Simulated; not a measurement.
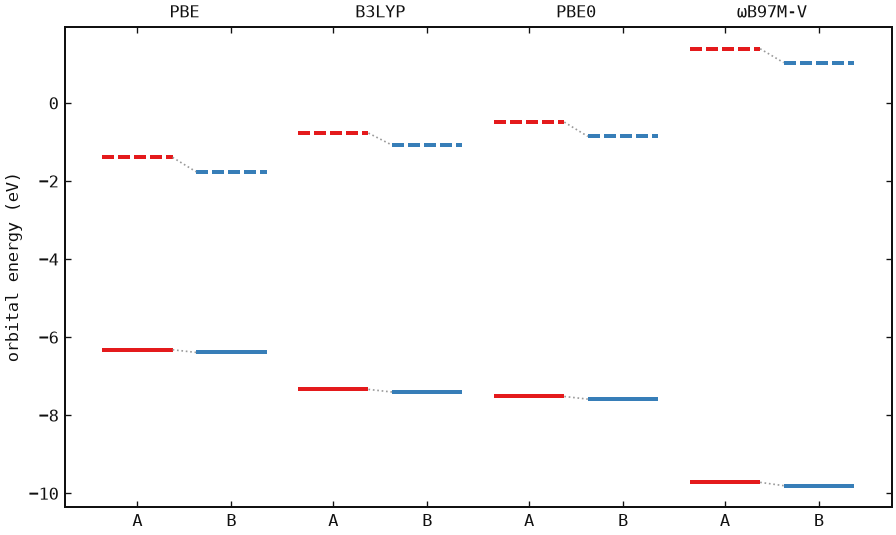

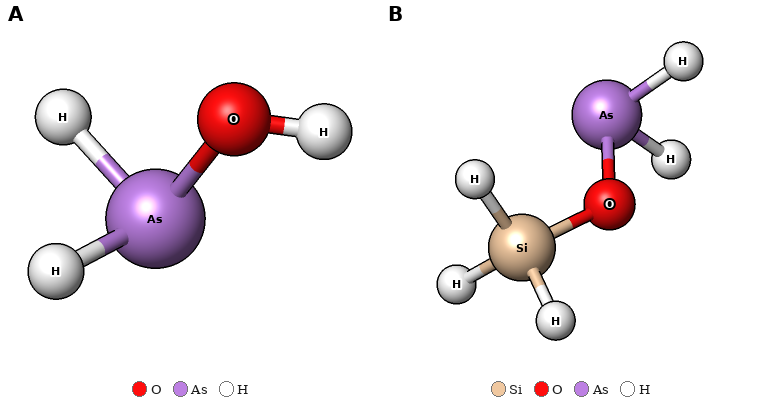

One change: A, AsH₃O (SMILES O[AsH2]), becomes B, SiAsH₅O (SMILES [SiH3]O[AsH2]). H on O is replaced by SiH₃. HOMO (solid) and LUMO (dashed) computed in def2-TZVPP at PBE0-D4/def2-TZVP geometries, both minima by their frequencies, gas phase. Empty levels above zero depend strongly on the basis.

Question: What does the change do to HOMO and LUMO?

Answer: PBE: the HOMO falls by 0.07 eV, the LUMO falls by 0.37 eV, and the separation goes from 4.93 to 4.63 eV. B3LYP: the HOMO falls by 0.07 eV, the LUMO falls by 0.31 eV, and the separation goes from 6.57 to 6.33 eV. PBE0: the HOMO falls by 0.07 eV, the LUMO falls by 0.37 eV, and the separation goes from 7.03 to 6.73 eV. ωB97M-V: the HOMO falls by 0.08 eV, the LUMO falls by 0.36 eV, and the separation goes from 11.11 to 10.84 eV.

Question: Do the functionals agree on the effect?

Answer: They agree on the direction for both levels; the HOMO shift lies between −0.08 and −0.07 eV and the LUMO shift between −0.37 and −0.31 eV, while the separations themselves differ by up to 6.2 eV between functionals.
